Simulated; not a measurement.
# GeF2 monolayer (1T), mode at q = (0, -0.5, 0) of 207.4i cm⁻¹, pattern of space group no. 11: energy from the parent against largest atomic shift, fitted and tested on a withheld row

System: GeF2 monolayer (1T), mode at q = (0, -0.5, 0) of 207.4i cm⁻¹, pattern of space group no. 11, 2 Ge and 4 F in the cell. Cell as run: a = 3.537, b = 6.127, c = 27.600 Å, angles 90.0, 90.0, 90.0°, 6 atoms. From the study “What GeF2 monolayer (1T) distorts into”.

Method: DFT PBEsol, scalar-relativistic, plane waves, PAW. Settings shared by all rows: cutoff 420 eV. Each path keeps the symmetry of its pattern, so a lower phase may lie along a pattern not tried. In a sheet or slab the interpolated bending branch near Γ is rough, since the rotational sum rule isn't imposed. The starting cell was built on a prototype and not taken from a measurement.

Computed values, one withheld:

| largest atomic shift (Å) | energy from the parent (meV/atom) |
| --- | --- |
| 0 | 0.0 |
| 0.04 | -1.7 |
| 0.08 | -6.5 |
| 0.14 | ? |
| 0.22 | -42.8 |
| 0.32 | -73.5 |
| 0.45 | -84.9 |
| 0.6 | 26.6 |

Fit the rows given and predict the energy from the parent at largest atomic shift = 0.14 Å.

**Law.** Measured from the parent, where it is zero, the energy is expanded in even powers of the amplitude, as for a mode whose two signs are alike. In symbols, E = c2 u² + c4 u⁴ + c6 u⁶, with energy from the parent in meV/atom.

**Fit.** Least squares on 6 rows gives c2 = -1018.9, c4 = 2869.81 and c6 = 460.119.

```
largest atomic shift (Å)  computed     fit  computed − fit
                    0.04      -1.7   -1.62           -0.08
                    0.08      -6.5   -6.40           -0.10
                    0.22     -42.8  -42.54           -0.26
                    0.32     -73.5  -73.75            0.25
                    0.45     -84.9  -84.83           -0.07
                     0.6      26.6   26.59            0.01
```

The quadratic term is negative, so the parent is unstable along this mode; the fit's minimum lies at u = 0.413 Å, 88 meV/atom down.

**Prediction.** At largest atomic shift = 0.14 Å the law predicts -18.86 meV/atom. The computed value is -19.1 meV/atom, 0.24 below the prediction (1.2 % of it). The row lies between fitted rows, so this is an interpolation. The miss is 1.5 times the rms residual of the fit, 0.16.

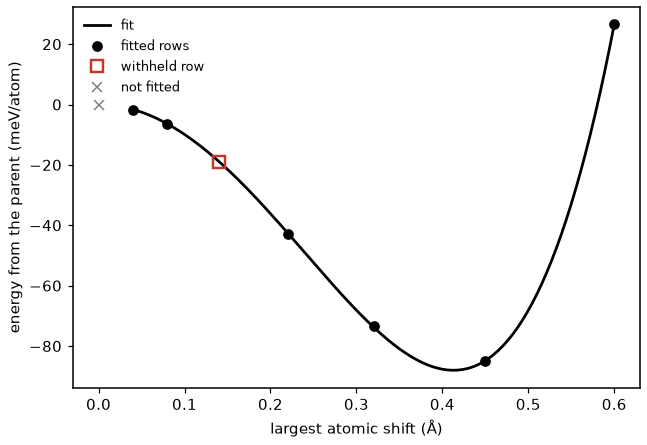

The rows, the fitted law and the withheld row.

Wall times in the study that this comes from, which may hold more runs than are used here (PBEsol, GeF2, cutoff 420 eV), all on 8 threads of Intel Xeon 6975P-C (Granite Rapids), shared host:

| run | atoms | k-mesh | q-mesh | runs | wall time |
| --- | --- | --- | --- | --- | --- |
| SCF | 3 | 6×6×1 | – | 1 | 1.3 s |
| cell relaxation | 3 | 9×9×1 | – | 2 | 1.4 to 5.6 s each |
| cell relaxation | 3 | 12×12×1 | – | 1 | 2.8 s |
| DFPT phonons and Raman tensors | 3 | 12×12×1 | – | 1 | 57 s |
| DFPT phonons | 3 | 12×12×1 | 6×6×1 | 1 | 2.3 min |
| SCF | 6 | 6×4×1 | – | 8 | 1.3 to 2.1 s each |

[Logs are printed without paths, hosts, clocks, repeated set-up lines and the standing remarks that a program may print on its own settings, such as how far it seeks lower states.]

[Hosts, paths, dates, database ids (printed as entryN), source tags and the programs' standing remarks are cut or masked in the printed files.]
